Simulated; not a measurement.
# CH8GeSSi: ladder of methods at one geometry from a Python script

How do the methods compare on CH8GeSSi, in result and in cost? Aim: a ladder of methods at one geometry, for CH8GeSSi, run from a script.

Computed with the Python package of the program. The levels of theory stand in the script.

**1. The system**

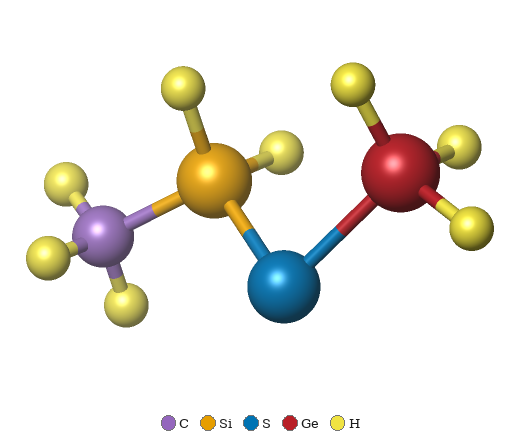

The structure that the script starts from, seen from a chosen angle (carbon purple, silicon amber, sulfur blue, germanium red, hydrogen yellow).

ch8gessi.xyz, read by the script:

```xyz
12

C    -0.75000    1.88530    1.20120
Si    0.03280    0.66740    0.09430
S    -0.81360   -1.27230    0.48340
Ge    0.60860   -2.22650   -1.01500
H    -1.88610    1.92840    0.96390
H    -0.37730    2.95120    0.98150
H    -0.59880    1.67000    2.25720
H     1.51920    0.68340    0.36590
H    -0.18990    1.03840   -1.27200
H     2.02120   -2.00100   -0.60820
H     0.23730   -3.75950   -1.02590
H     0.27360   -1.62000   -2.39230
```

**2. Script**

methods_ch8gessi.py

```python
# -*- coding: utf-8 -*-
"""One geometry of CH8GeSSi, method by method."""

from pathlib import Path

import dft as az
import numpy as np


def main():
    molecule = az.Crystal.molecule_from_extxyz("ch8gessi.xyz")

    base = molecule.calculation().basis(gaussian="def2-SVP")

    print("functional    E (Ha)        dipole (D)   HOMO (eV)  LUMO (eV)")
    for name in ["pbe0", "r2scan0", "b3lyp", "cam_b3lyp"]:
        rep = base.functional(name).forces().orbitals().run(runs_dir="runs").report
        lines = Path(rep["orbitals_path"]).read_text().splitlines()
        field_of = lambda key: [line.split("=")[1].strip() for line in lines if line.startswith(key)]
        orbitals = [(27.211386 * float(e), s, float(n)) for e, s, n in zip(field_of("Ene="), field_of("Spin="), field_of("Occup="))]
        homo = max(e for e, _, n in orbitals if n > 0.5)
        lumo = min(e for e, _, n in orbitals if n < 0.5)
        dipole = 4.803205 * np.linalg.norm(rep["charge_distribution"]["dipole_moment_e_ang"])
        print(f"{name:10s} {rep['free_energy_ev'] / 27.211386246:14.6f} {dipole:9.3f} {homo:11.3f} {lumo:10.3f}")


if __name__ == "__main__":
    main()
```

**3. Running it**

The run is started by

```bash
python methods_ch8gessi.py
```

The log of the run:

```text
functional    E (Ha)        dipole (D)   HOMO (eV)  LUMO (eV)
pbe0         -2806.560121     1.215      -7.120      0.003
r2scan0      -2807.024190     1.270      -7.327      0.138
b3lyp        -2807.220604     1.110      -6.820     -0.187
cam_b3lyp    -2807.234636     1.185      -8.350      1.107
```

It took 35 s on 1 thread of Arm Neoverse V1, shared host; peak memory 0.43 GiB.

**4. The engine's runs**

The 4 runs, in the order started:

```
run  functional  energy (eV)  SCF cycles  CPU time (s)
  1        pbe0  -76370.3915          16           7.1
  2     r2scan0  -76383.0194          16            12
  3       b3lyp  -76388.3641          17           7.2
  4   cam_b3lyp  -76388.7460          17           8.2
```

Totals under unlike functionals or potentials can't be compared directly.

The fields below are those of run 1.

**5. Orbitals and fields**

Orbitals, density, ELF and potential are computed afterwards from the orbital file.

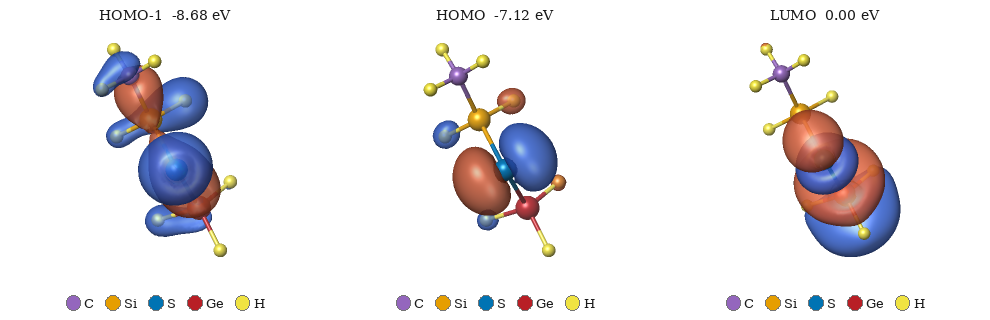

PBE0/def2-SVP orbitals near the gap, drawn at the value that encloses 70 % of each; the two colours are the two signs.

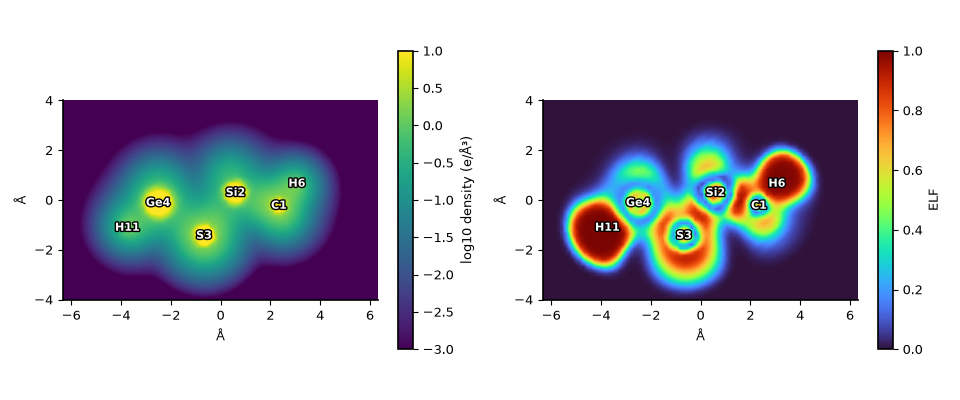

Density (left) and ELF (right) in a plane through or near 6 of the atoms.

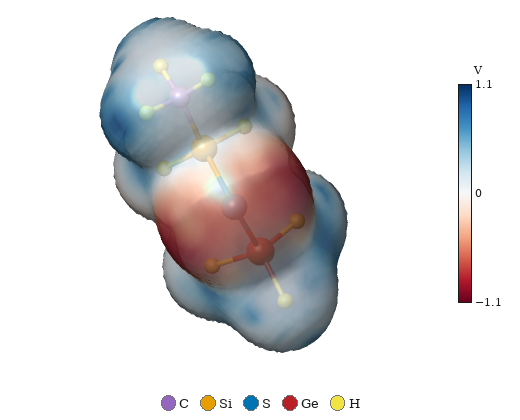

The potential that a unit positive charge feels on the 0.002 e/bohr³ surface, from -0.86 V near S3 to 1.10 V near H10.

**6. Results**

| quantity | value |
| --- | --- |
| runs compared | 4 |
| HOMO-LUMO gap of the mean field (PBE0/def2-SVP) | 7.12 eV |

All 4 runs converged (16 to 17 cycles). Caveats:
- The geometry is a force-field or estimated start, not a minimum of this method, and the basis set is short of its limit. A lower total doesn't mark the better method: functionals have no common bound, and MP2 and coupled cluster aren't variational.
- b3lyp holds the VWN-RPA fit, as in Gaussian; the form of ORCA and Turbomole is b3lyp5.
- Levels such as HOMO and LUMO are orbital energies: with these approximate functionals they aren't the ionisation energy and electron affinity, and their gap isn't the fundamental gap.
